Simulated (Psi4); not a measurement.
ZrO: excited-state calculation

The run: excited-state calculation of ZrO. Method and program: TDA (CAM-B3LYP)/def2-TZVP, RKS, core potentials def2 (Psi4 1.11).

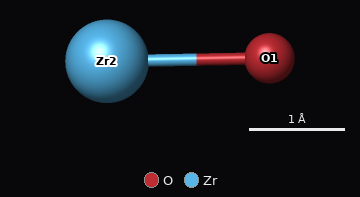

Fig. 1: The structure as given in the input (ball-and-stick view, seen at a tilt; atoms are numbered from 1 in the order of the input). Sticks mark near contacts. Bond lengths as drawn: O–Zr 1.71 Å.

### Summary

```json
{"quantity": "outcome", "value": "converged"}
{"quantity": "total energy", "value": "−122.208170 hartree"}
{"quantity": "basis functions", "value": "71"}
{"quantity": "HOMO", "value": "−6.33 eV"}
{"quantity": "LUMO", "value": "−1.81 eV"}
{"quantity": "dipole moment", "value": "2.81 D"}
{"quantity": "lowest excitation", "value": "0.69 eV"}
{"quantity": "hardware", "value": "1 thread of INTEL XEON PLATINUM @ 2.30GHz (Emerald Rapids), 24 GiB of memory available, shared host"}
{"quantity": "wall time", "value": "4.5 s"}
{"quantity": "peak memory", "value": "0.33 GiB"}
```

### Input (input.dat)
```python
memory 1600 MB

molecule geom {
  0 1
  O      0.000000     0.000000     0.000000
  Zr     0.000000     0.000000     1.711600
}

set basis def2-TZVP
set save_jk true

from psi4.driver.procrouting.response.scf_response import tdscf_excitations
E, wfn = energy('cam-b3lyp', return_wfn=True)
states = tdscf_excitations(wfn, states=3, tda=True)
```

Run as:
```bash
psi4 -n 1 input.dat output.dat
```

### Log
```
Psi4 1.11 release

   => Loading Basis Set <=

    Name: DEF2-TZVP
    Role: ORBITAL
    Keyword: BASIS

    !!!  WARNING: ECP capability is in beta. Please check occupations closely.  !!!

         ---------------------------------------------------------
                                   SCF
                              RKS Reference
                        1 Threads,   1525 MiB Core
         ---------------------------------------------------------

  ==> Geometry <==

    Molecular point group: c2v
    Full point group: C_inf_v

    Geometry (in Angstrom), charge = 0, multiplicity = 1:

       Center              X                  Y                   Z               Mass
    ------------   -----------------  -----------------  -----------------  -----------------
         O            0.000000000000     0.000000000000    -1.453082567658    15.994914619570
         ZR           0.000000000000     0.000000000000     0.258517432342    89.904697700000

  Running in c2v symmetry.

  Rotational constants: A = ************  B =      0.42376  C =      0.42376 [cm^-1]
  Rotational constants: A = ************  B =  12704.06487  C =  12704.06487 [MHz]
  Nuclear repulsion =   29.680423127085774

  Charge       = 0
  Multiplicity = 1
  Electrons    = 20
  Nalpha       = 10
  Nbeta        = 10

  ==> Algorithm <==

  SCF Algorithm Type is DF.
  DIIS enabled.
  MOM disabled.
  Fractional occupation disabled.
  Guess Type is SAD.
  Energy threshold   = 1.00e-06
  Density threshold  = 1.00e-06
  Integral threshold = 1.00e-12

  ==> Primary Basis <==

  Basis Set: DEF2-TZVP
    Blend: DEF2-TZVP
    Number of shells: 25
    Number of basis functions: 71
    Number of Cartesian functions: 82
    Spherical Harmonics?: true
    Max angular momentum: 3

  Core potential: DEF2-TZVP
    Number of shells: 4
    Number of ECP primitives: 14
    Number of ECP core electrons: 28
    Max angular momentum: 3

  ==> DFT Potential <==

   => LibXC <=

    Version 7.1.2

   => Composite Functional: CAM-B3LYP <=

    CAM-B3LYP Hyb-GGA Exchange-Correlation Functional

    Deriv               =              1
    GGA                 =           TRUE
    Meta                =          FALSE

    Exchange Hybrid     =           TRUE
    MP2 Hybrid          =          FALSE

   => Exchange Functionals <=

    0.3500         Becke 88 [omega = 0.3300]
    0.4600   Short-range recipe for B88 functional - erf [omega = 0.3300]

   => Exact (HF) Exchange <=

    0.4600            HF,LR [omega = 0.3300]
    0.1900               HF

   => Correlation Functionals <=

    0.1900   Vosko, Wilk & Nusair (VWN5)
    0.8100   Lee, Yang & Parr

   => LibXC Density Thresholds  <==

    XC_HYB_GGA_XC_CAM_B3LYP:  1.00E-14

   => Molecular Quadrature <=

    Radial Scheme          =       TREUTLER
    Pruning Scheme         =           NONE
    Nuclear Scheme         =       TREUTLER

    Blocking Scheme        =         OCTREE
    BS radius alpha        =              1
    Pruning alpha          =              1
    Radial Points          =             75
    Spherical Points       =            302
    Total Points           =          43753
    Total Blocks           =            416
    Max Points             =            256
    Max Functions          =             71
    Weights Tolerance      =       1.00E-15

   => Loading Basis Set <=

    Name: (DEF2-TZVP AUX)
    Role: JKFIT
    Keyword: DF_BASIS_SCF

  ==> Integral Setup <==

  DFHelper Memory: AOs need 0.040 GiB; user supplied 1.038 GiB.
  SCF_SUBTYPE=INCORE selected. In-core MEM_DF algorithm will be used.
  Using in-core AOs.

  ==> MemDFJK: Density-Fitted J/K Matrices <==

    J tasked:                   Yes
    K tasked:                   Yes
    wK tasked:                  Yes
    Omega:                3.300E-01
    Memory [MiB]:              1063
    Algorithm:                 Core
    Schwarz Cutoff:           1E-12
    Mask sparsity (%):       0.1190
    Fitting Condition:        1E-10

   => Auxiliary Basis Set <=

  Basis Set: (DEF2-TZVP AUX)
    Blend: DEF2-UNIVERSAL-JKFIT
    Number of shells: 74
    Number of basis functions: 332
    Number of Cartesian functions: 477
    Spherical Harmonics?: true
    Max angular momentum: 6

  Cached 100.0% of DFT collocation blocks in 0.079 [GiB].

  Minimum eigenvalue in the overlap matrix is 4.1557503082E-03.
  Reciprocal condition number of the overlap matrix is 9.4261068410E-04.
    Using symmetric orthogonalization.

  ==> Pre-Iterations <==

  SCF Guess: Superposition of Atomic Densities via on-the-fly atomic UHF (no occupation information).

   -------------------------
    Irrep   Nso     Nmo
   -------------------------
     A1        32      32
     A2         7       7
     B1        16      16
     B2        16      16
   -------------------------
    Total      71      71
   -------------------------

  ==> Iterations <==

                           Total Energy        Delta E     RMS |[F,P]|

   @DF-RKS iter SAD:  -121.68394482554474   -1.21684e+02   0.00000e+00
    Occupation by irrep:
             A1    A2    B1    B2
    DOCC [     5,    1,    2,    2 ]
    NA   [     5,    1,    2,    2 ]
    NB   [     5,    1,    2,    2 ]

   @DF-RKS iter   1:  -121.73656295738571   -5.26181e-02   2.65806e-02 ADIIS/DIIS
    Occupation by irrep:
             A1    A2    B1    B2
    DOCC [     6,    0,    2,    2 ]
    NA   [     6,    0,    2,    2 ]
    NB   [     6,    0,    2,    2 ]

   @DF-RKS iter   2:  -114.99121526041107    6.74535e+00   8.17516e-02 ADIIS/DIIS
   @DF-RKS iter   3:  -121.76345857383976   -6.77224e+00   2.77286e-02 ADIIS/DIIS
   @DF-RKS iter   4:  -122.20010921875820   -4.36651e-01   3.70497e-03 ADIIS/DIIS
   @DF-RKS iter   5:  -122.20810735111597   -7.99813e-03   2.55289e-04 ADIIS/DIIS
   @DF-RKS iter   6:  -122.20815837966403   -5.10285e-05   7.81007e-05 DIIS
   @DF-RKS iter   7:  -122.20816738439336   -9.00473e-06   4.65634e-05 DIIS
   @DF-RKS iter   8:  -122.20816954706798   -2.16267e-06   7.23823e-06 DIIS
   @DF-RKS iter   9:  -122.20816982034553   -2.73278e-07   3.14037e-06 DIIS
   @DF-RKS iter  10:  -122.20816999707085   -1.76725e-07   1.74708e-06 DIIS
   @DF-RKS iter  11:  -122.20817005437820   -5.73073e-08   5.52574e-07 DIIS
  Energy and wave function converged.

  ==> Post-Iterations <==

   Electrons on quadrature grid:
      Ntotal   =   19.9999938621 ; deviation = -6.138e-06

    Orbital Energies [Eh]
    ---------------------

    Doubly Occupied:

       1A1   -19.203685     2A1    -2.273983     3A1    -1.423786
       1B1    -1.396679     1B2    -1.396678     4A1    -0.944832
       2B1    -0.418601     2B2    -0.418600     5A1    -0.414805
       6A1    -0.232572

    Virtual:

       7A1    -0.066500     1A2    -0.066500     3B1    -0.035342
       3B2    -0.035341     8A1    -0.009696     4B1     0.037763
       4B2     0.037764     9A1     0.065573    10A1     0.093771
       5B1     0.144322     5B2     0.144323    11A1     0.173776
       2A2     0.173776     6B1     0.173819     6B2     0.173820
      12A1     0.195283    13A1     0.273740    14A1     0.557666
       7B1     0.618611     7B2     0.618612    15A1     0.803433
      16A1     0.820752    17A1     0.829519     3A2     0.829519
       8B1     0.838490     8B2     0.838492    18A1     0.880123
       4A2     0.880123     9B2     0.897061     9B1     0.897061
      10B1     0.952289    10B2     0.952291    11B1     0.995527
      11B2     0.995529    19A1     1.002903    20A1     1.076648
       5A2     1.622201    21A1     1.622203    22A1     1.641357
      12B1     2.000784    12B2     2.000785    23A1     2.205891
      13B1     2.749921    13B2     2.749921    24A1     3.022404
      25A1     3.454077    14B1     5.200047    14B2     5.200047
       6A2     5.209324    26A1     5.209346    15B1     5.251663
      15B2     5.251663    27A1     5.272028    28A1     6.305143
       7A2     6.305213    16B1     6.553038    16B2     6.553038
      29A1     6.769476    30A1    20.014929    31A1    43.397769
      32A1    71.288377

    Final Occupation by Irrep:
             A1    A2    B1    B2
    DOCC [     6,    0,    2,    2 ]
    NA   [     6,    0,    2,    2 ]
    NB   [     6,    0,    2,    2 ]

  @DF-RKS Final Energy:  -122.20817005437820

   => Energetics <=

    Nuclear Repulsion Energy =             29.6804231270857741
    One-Electron Energy =                -240.6681867006006712
    Two-Electron Energy =                  98.9862198105712991
    DFT Exchange-Correlation Energy =     -10.2066262914346169
    Empirical Dispersion Energy =           0.0000000000000000
    VV10 Nonlocal Energy =                  0.0000000000000000
    Total Energy =                       -122.2081700543782006

Computation Completed

Properties will be evaluated at   0.000000,   0.000000,   0.000000 [a0]

Properties computed using the SCF density matrix

 Multipole Moments:

 ------------------------------------------------------------------------------------
     Multipole            Electronic (a.u.)      Nuclear  (a.u.)        Total (a.u.)
 ------------------------------------------------------------------------------------

 L = 1.  Multiply by 2.5417464519 to convert [e a0] to [Debye]
 Dipole X            :          0.0000000            0.0000000            0.0000000
 Dipole Y            :          0.0000000            0.0000000            0.0000000
 Dipole Z            :         17.2104161          -16.1050990            1.1053171
 Magnitude           :                                                    1.1053171

 ------------------------------------------------------------------------------------

	total time  =          1 seconds =       0.02 minutes

******************************************************************************************
**********                               WARNING                                **********
**********       The names of excited state variables changed between 1.5       **********
**********     and 1.6. For a quick solution, remove the symmetry specifier     **********
**********   from the variable name. For full details, see 'Notes on Psivars'   **********
**********                        in the documentation.                         **********
******************************************************************************************

         ---------------------------------------------------------
                         TDSCF excitation energies
         ---------------------------------------------------------

  ==> Options <==

     Residual threshold  : 1.0000e-04
     Initial guess       : denominators
     Reference           : RHF
     Solver type         : TDA (Davidson)

  ==> Requested Excitations <==

      1 singlet states with A1 symmetry
      1 singlet states with A2 symmetry
      1 singlet states with B1 symmetry
      0 singlet states with B2 symmetry

  ==> Seeking the lowest 1 singlet states with A1 symmetry

                         Generalized Davidson Solver

  ==> Options <==

    Max number of iterations        = 60
    Eigenvector tolerance           = 1.0000e-04
    Max number of expansion vectors = 200

  => Iterations <=
                           Max[D[value]]     Max[|R|]   # vectors
  DavidsonSolver iter   1:   2.89269e-02  5.30663e-02      4
  DavidsonSolver iter   2:   3.58850e-03  1.03555e-02      5
  DavidsonSolver iter   3:   8.66998e-05  6.76051e-04      6
  DavidsonSolver iter   4:   7.48771e-07  1.88198e-04      7
  DavidsonSolver iter   5:   3.24158e-08  3.62427e-05      8      Converged

  ==> Seeking the lowest 1 singlet states with A2 symmetry

                         Generalized Davidson Solver

  ==> Options <==

    Max number of iterations        = 60
    Eigenvector tolerance           = 1.0000e-04
    Max number of expansion vectors = 200

  => Iterations <=
                           Max[D[value]]     Max[|R|]   # vectors
  DavidsonSolver iter   1:   2.88497e-02  5.26246e-02      4
  DavidsonSolver iter   2:   3.51877e-03  9.96457e-03      5
  DavidsonSolver iter   3:   7.95484e-05  5.34238e-04      6
  DavidsonSolver iter   4:   2.61058e-07  7.91073e-05      7      Converged

  ==> Seeking the lowest 1 singlet states with B1 symmetry

                         Generalized Davidson Solver

  ==> Options <==

    Max number of iterations        = 60
    Eigenvector tolerance           = 1.0000e-04
    Max number of expansion vectors = 200

  => Iterations <=
                           Max[D[value]]     Max[|R|]   # vectors
  DavidsonSolver iter   1:   9.04174e-02  7.05866e-02      4
  DavidsonSolver iter   2:   6.27752e-03  2.03977e-02      5
  DavidsonSolver iter   3:   4.96827e-04  4.67502e-03      6
  DavidsonSolver iter   4:   1.96505e-05  9.69078e-04      7
  DavidsonSolver iter   5:   1.41158e-06  3.41138e-04      8
  DavidsonSolver iter   6:   5.12609e-08  4.25418e-05      9      Converged

******************************************************************************************
**********                               WARNING                                **********
**********  Length-gauge rotatory strengths are **NOT** gauge-origin invariant  **********
******************************************************************************************

                                    Excitation Energy         Total Energy        Oscillator Strength             Rotatory Strength
     #   Sym: GS->ES (Trans)        au              eV              au          au (length)    au (velocity)    au (length)    au (velocity)
    ---- -------------------- --------------- --------------- --------------- --------------- --------------- --------------- ---------------
     1      A1->A1 (1 A1)      0.02525         0.68711        -122.18292       0.0000          0.0000          0.0000         -0.0000
     2      A1->A2 (1 A2)      0.02525         0.68712        -122.18292       0.0000          0.0000          0.0000         -0.0000
     3      A1->B1 (1 B1)      0.08362         2.27547        -122.12455       0.0985          0.0026          0.0000         -0.0000

Contributing excitations
Only contributions with abs(coeff) > 1.00e-01 will be printed:

Excited State    1 (1 A1):   0.02525 au   1804.43 nm f = 0.0000
  Sums of squares: Xssq =  1.000000e+00
      6a1  ->   7a1     0.994982 (98.999%)

Excited State    2 (1 A2):   0.02525 au   1804.41 nm f = 0.0000
  Sums of squares: Xssq =  1.000000e+00
      6a1  ->   1a2     0.994982 (98.999%)

Excited State    3 (1 B1):   0.08362 au   544.87 nm f = 0.0985
  Sums of squares: Xssq =  1.000000e+00
      6a1  ->   3b1     0.859616 (73.894%)
      6a1  ->   4b1     0.489192 (23.931%)
      6a1  ->   5b1     0.108131 ( 1.169%)

******************************************************************************************
**********                               WARNING                                **********
**********       The names of excited state variables changed between 1.5       **********
**********     and 1.6. For a quick solution, remove the symmetry specifier     **********
**********   from the variable name. For full details, see 'Notes on Psivars'   **********
**********                        in the documentation.                         **********
******************************************************************************************

    Psi4 run time: 0:00:03.58
```

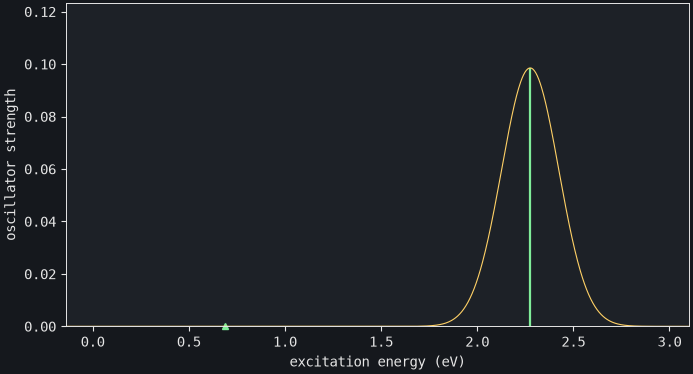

Fig. 2: Computed excitations as sticks (degenerate states added up, dark ones marked on the axis), with a Gaussian envelope of 0.35 eV full width at half maximum, scaled to the tallest. Of the 3 states the lowest lies at 0.69 eV (f = 0.000); the strongest line is at 2.28 eV, or 545 nm (f = 0.099).

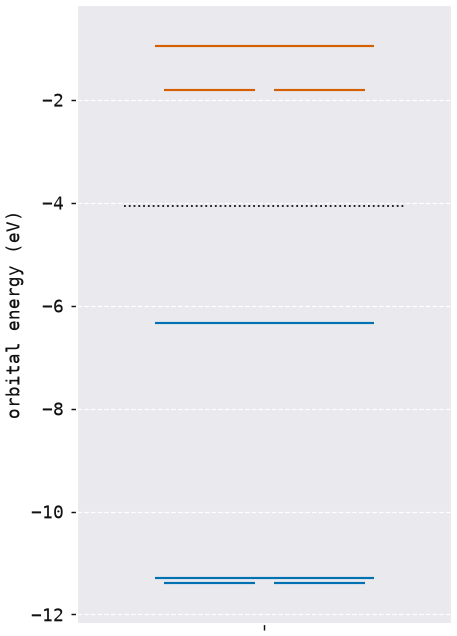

Fig. 3: Orbital energies near the frontier; the dotted line parts filled from empty levels, and levels within 0.02 eV of each other stand side by side. Highest filled −6.33 eV, lowest empty −1.81 eV, 4.52 eV apart.
